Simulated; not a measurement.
# HfPbO3: one candidate of a structure search, part 2 of 2

Where does this trial cell of HfPbO3 go when cell and atoms are let free?

DFT PBE, scalar-relativistic, plane waves, PAW.

### Step 4. Full relaxation

The end of the coarse run is made exact in the group found at a tolerance of 0.06 Å and reduced to its primitive cell.

Input file input.yaml:

```yaml
crystal:
  lattice:
    - [4.3408888513, 0.0, 0.0]
    - [0.0, 4.3408888513, 0.0]
    - [0.0, 0.0, 6.016761955]
  atoms:
    - { symbol: Hf, position: [0.0, 0.0, 0.5] }
    - { symbol: Pb, position: [0.0, 0.0, 0.0] }
    - { symbol: O, position: [0.0, 0.5, 0.0] }
    - { symbol: O, position: [0.5, 0.0, 0.0] }
    - { symbol: O, position: [0.5, 0.5, 0.0] }
basis:
  ecutwfc: 420
kpoints:
  mp_grid: { grid: [10, 10, 6] }
hamiltonian:
  xc: pbe
scf:
  occupations: { method: gaussian, width: 0.1 }
output:
  forces: true
  stress: true
  eigenvalues: true
  write_density: true
  write_potential: true
  elf: true
  volumetric_format: npy
relax:
  adjacent_minimum: "off"
  f_tol: 0.01
  max_steps: 80
  cell: { stress_tol: 0.05 }
```

On the command line:

```
dft run input.yaml --threads 1 --pin off --max-ram 2560MiB --backend cpu --events-out ev --progress --plain --runs-dir out
```

Standard output, shortened:

```text
Warning: RAYON_NUM_THREADS=1 ignored (pool sized by the plan → 1); use --threads N
[...]
Pseudopotentials: kind: paw
Pseudopotential: Hf, paw, valence charge 26, recommended cutoff 420 eV (normal), Hf.paw
Pseudopotential: Pb, paw, valence charge 14, recommended cutoff 420 eV (normal), Pb.paw
Pseudopotential: O, paw, valence charge 6, recommended cutoff 420 eV (normal), O.paw
Functional definition: PBE
[...]
Crystal: 5 atoms, lattice volume = 113.376 Å³
Basis set: ecut = 420 eV, 2213 PW (Γ), exchange–correlation on 60×60×90 points (8 copies of the dense FFT grid, shifted against one another)
Bands: 35, of which v1, the nominal top of the filled ones, is band 29 counted from 1 (28 counted from 0)
Symmetry: 16 space group operations
Space group: P4/mmm (ITA 123), of the structure as read, at distance tolerance 4.8e-5 Å
k-points: 84 of 600
[...]
  atom   5  O      0.00000000    -0.00000000     0.00000000
[...]
--- Stress (GPa, compression-positive) ---
       -0.015481       0.000000       0.000000
        0.000000      -0.015481       0.000000
        0.000000       0.000000       0.012421
  P = ⅓ Tr σ = -0.0062 GPa (-0.062 kbar)
--- Band table (eV; the first three rows and the last of 84) ---
[...]
--- Relaxed structure (2 steps of the walk, 2 accepted, 1 SCFs on fresh bases) ---
  F+E_penalty+E_count = -29316.67310626 eV   max|allowed force component| = 1.515e-29 eV/Å   (the final SCF, on the basis selected at the relaxed cell)
  cell:  # Å, volume = 113.2444 Å³
    - [4.338860344551573, 0.0, 0.0]
    - [0.0, 4.338860344551573, 0.0]
    - [0.0, 0.0, 6.015409727637972]
  atoms:
    - { symbol: Hf, position: [0.0, -1.3864743563769653e-37, 0.49999999999999994] }
    - { symbol: Pb, position: [-2.2530208291125686e-36, 2.079711534565448e-37, 0.0] }
    - { symbol: O, position: [-1.7330929454712067e-37, 0.5, 0.0] }
    - { symbol: O, position: [0.5, 2.079711534565448e-37, 0.0] }
    - { symbol: O, position: [0.5, 0.5, 0.0] }
```

Run time: 1.9 min. Hardware: 1 thread of Intel Xeon at 2.70GHz, shared host; peak memory 0.59 GiB.

The steps of the relaxation:

```
step  E - E(step 1) (eV/cell)  largest force component (eV/Å)  pressure (GPa)  volume (Å³)
   1                   0.0000                          0.0000           -0.08       113.38
   2                  -0.0003                          0.0000            0.00       113.24
   3                  -0.0001                          0.0000           -0.01       113.24
```

Step 1 is the start. Step 3 repeats the geometry before it on a plane-wave basis chosen anew for that cell, so its energy need not be comparable with the rows above.

|  | before | after | change |
| --- | --- | --- | --- |
| a (Å) | 4.341 | 4.339 | 0.0 % |
| b (Å) | 4.341 | 4.339 | 0.0 % |
| c (Å) | 6.017 | 6.015 | 0.0 % |
| volume (Å³/atom) | 22.68 | 22.65 | -0.1 % |
| shortest distance (Å) | 2.170 | 2.169 | 0.0 % |
| space group (0.01 Å) | P4/mmm | P4/mmm | same |

Forces and stress were held to the start's 16 operations: a distortion of lower symmetry was not tested.

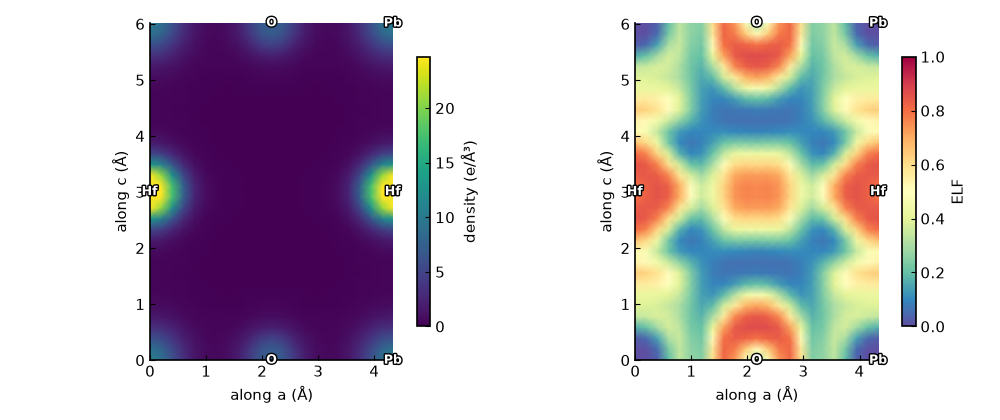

Density (left) and ELF (right) in a lattice plane of the grid's cell (edges 4.34 and 6.02 Å, at 0.000 of the third edge), which holds Hf and Pb and O. Only atoms in the plane are labelled; the density scale stops at 24.70 e/Å³. Both are smooth fields of the valence electrons: close to the nuclei they are not physical.

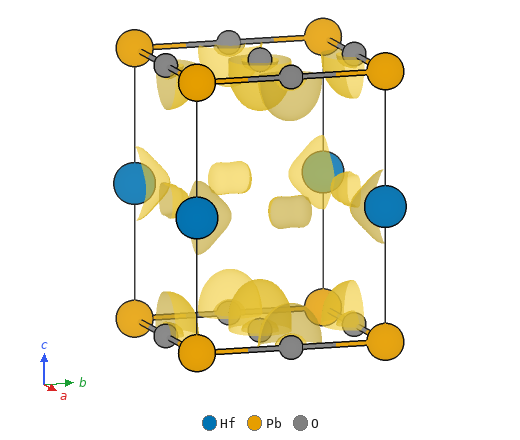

Surface of ELF = 0.70, drawn in one cell.

Maxima of ELF outside the ion cores: 0.91 beside O, off the lines to its neighbours, 0.6 Å from O; 0.76 between the atoms, 2.0 Å from Hf; 0.63 on the Hf–Pb line, 1.5 Å from Hf.

### Step 5. Variant: xc revpbe, preconditioner none

Input file input.yaml:

```yaml
crystal:
  lattice:
    - [4.3388603446, 0.0, 0.0]
    - [0.0, 4.3388603446, 0.0]
    - [0.0, 0.0, 6.0154097276]
  atoms:
    - { symbol: Hf, position: [0.0, 0.0, 0.5] }
    - { symbol: Pb, position: [0.0, 0.0, 0.0] }
    - { symbol: O, position: [0.0, 0.5, 0.0] }
    - { symbol: O, position: [0.5, 0.0, 0.0] }
    - { symbol: O, position: [0.5, 0.5, 0.0] }
basis:
  ecutwfc: 420
kpoints:
  mp_grid: { grid: [10, 10, 6] }
hamiltonian:
  xc: revpbe
scf:
  occupations: { method: gaussian, width: 0.1 }
  mixing: { preconditioner: none }
output:
  forces: true
  eigenvalues: true
  stress: true
```

On the command line:

```
dft run input.yaml --threads 1 --pin off --max-ram 2560MiB --backend cpu --events-out ev --progress --plain --runs-dir out
```

Standard output, shortened:

```text
Warning: RAYON_NUM_THREADS=1 ignored (pool sized by the plan → 1); use --threads N
[...]
Pseudopotentials: kind: paw
Pseudopotential: Hf, paw, valence charge 26, recommended cutoff 420 eV (normal), Hf.paw
Pseudopotential: Pb, paw, valence charge 14, recommended cutoff 420 eV (normal), Pb.paw
Pseudopotential: O, paw, valence charge 6, recommended cutoff 420 eV (normal), O.paw
Functional definition: revPBE
[...]
Crystal: 5 atoms, lattice volume = 113.244 Å³
Basis set: ecut = 420 eV, 2213 PW (Γ), exchange–correlation on 60×60×90 points (8 copies of the dense FFT grid, shifted against one another)
Bands: 35, of which v1, the nominal top of the filled ones, is band 29 counted from 1 (28 counted from 0)
Symmetry: 16 space group operations
Space group: P4/mmm (ITA 123), of the structure as read, at distance tolerance 4.8e-5 Å
k-points: 84 of 600
[...]
SCF iter   1: F=—  HF=-29340.348985 eV  |F-HF|=—  |Δ(HF+E_count)|=         —  Δρ=1.43e-2  dr2=1.63e-1  ethr=1.77e-3  ⟨swp⟩=6.1  Hψ=11441  notcnv=0
[...]
SCF iter  12: F=-29340.338337 eV  HF=-29340.338337 eV  |F-HF|=5.06e-8  |Δ(HF+E_count)|=   2.81e-8  Δρ=5.79e-6  dr2=5.90e-8  ethr=1.72e-10  ⟨swp⟩=7.5  Hψ=11407  notcnv=0
[...]
SCF converged after 12 iterations
Free energy (F): -29340.338337 eV
[...]
E sigma→0 (E₀):  -29340.324681 eV
Entropy (-TS):   -0.027311 eV (-5.462 meV/atom)
Fermi energy:    6.804110 eV
[...]
--- Forces (eV/Å), atoms counted from 1 ---
  atom   1  Hf     0.00000000     0.00000000     0.00000000
  atom   2  Pb    -0.00000000     0.00000000     0.00000000
  atom   3  O     -0.00000000     0.00000000     0.00000000
  atom   4  O     -0.00000000    -0.00000000    -0.00000000
  atom   5  O      0.00000000    -0.00000000    -0.00000000
[...]
--- Stress (GPa, compression-positive) ---
        1.605224       0.000000      -0.000000
        0.000000       1.605224      -0.000000
       -0.000000      -0.000000       1.195887
  P = ⅓ Tr σ = 1.4688 GPa (14.688 kbar)
--- Band table (eV; the first three rows and the last of 84) ---
[...]
```

It took 36 s on 1 thread of Intel Xeon at 2.70GHz, shared host; peak memory 0.56 GiB.

```
    run     ending   energy change  pressure (GPa)  gap (eV)  force (eV/Å)  cycles     time
 step 4  converged               -             0.0      0.00          0.00       -  1.9 min
variant  converged  not comparable             1.5      0.00          0.00      12     36 s
```

After a change of functional the difference of the totals has no physical meaning; the pressure goes from 0.0 to 1.5 GPa. At this fixed cell a higher pressure means that this functional prefers a larger volume than the reference.

### Step 6. Summary of results

This closing draws on all 2 parts. Changes of volume or cell count from the first structure of part 1.

| quantity | value |
| --- | --- |
| symmetry at the end (tolerance 0.05 Å) | space group P4/mmm (No. 123) |
| conventional cell | a = 4.339 Å, b = 4.339 Å, c = 6.015 Å, α = 90.00°, β = 90.00°, γ = 90.00° |
| volume | 22.65 Å³/atom |
| energy over the elements (uncorrected; H, N, O, F and Cl as molecules) | +1.20 eV/atom |
| gap on the mesh | none (metal) |

What this shows: The space group P4/mmm (No. 123) is kept, and the volume per atom grows by 35.2 % from the first guess. With a positive formation energy it can't be a ground state. No finished test with a distortion of lower symmetry is shown, so the end may be a saddle point. The runs treat Hf, Pb without spin-orbit coupling.
